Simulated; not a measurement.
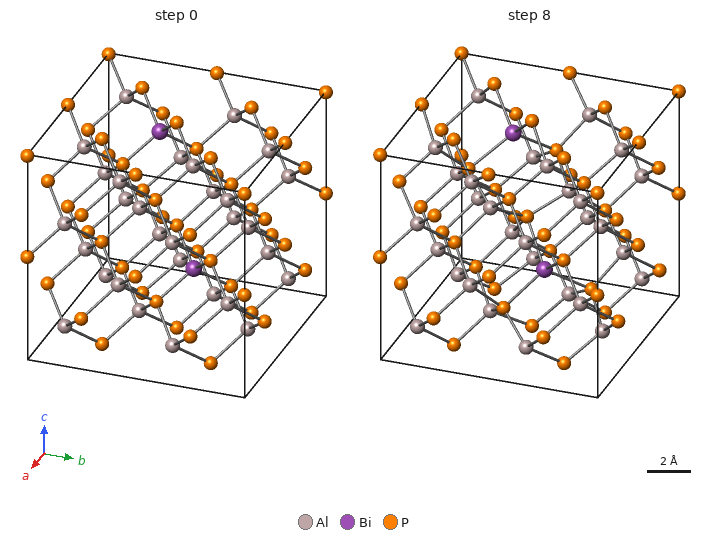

The structure of a defect cell of composition Al₃₀Bi₂P₃₂ before (left) and after (right) a relaxation, at one scale.

A ball-and-stick model of the cell of the calculation (origin shifted), seen from a free direction.

Computed with DFT, PBEsol, PAW, plane waves. Set-up: plane-wave cutoff 420 eV; k-point mesh 1 × 1 × 1; mesh shifted by (0.25, 0.25, 0.25); no spin polarisation; atoms relaxed in a fixed cell; force threshold 0.03 eV/Å; at most 80 steps.

Summarise the run.

The energy falls by 5.581 eV per cell of the calculation in 7 accepted moves (8 points after the start). The largest force component goes from 3.2 to 0.012 eV/Å. 1 step only repeated the SCF at the same geometry. The atom that moves furthest is a P atom (0.44 Å along [−2 −2 3]). Largest moves by element: P 0.44 Å, Bi 0.29 Å, Al 0.13 Å. The cell doesn't change. Near-neighbour distances that change, for instance: Bi–P 2.331 → 2.699 Å, Bi–P 2.358 → 2.714 Å, Bi–P 2.344 → 2.687 Å, Bi–P 2.387 → 2.679 Å. Among the angles between lasting bonds that change: Al–P–Bi 108.9° → 92.4°, Al–P–Bi 109.8° → 93.9°, Al–P–Bi 108.1° → 93.8°.

Run time: the run behind this (64 atoms in its input, 3 SCF iterations) took 38 s on 8 threads of Intel Xeon 6975P-C. Command: `dft run in.yaml --threads 8 --pin off --max-ram 13300MiB --runs-dir r --events-out ev --progress --plain`. The host was shared, and the program was a development build.
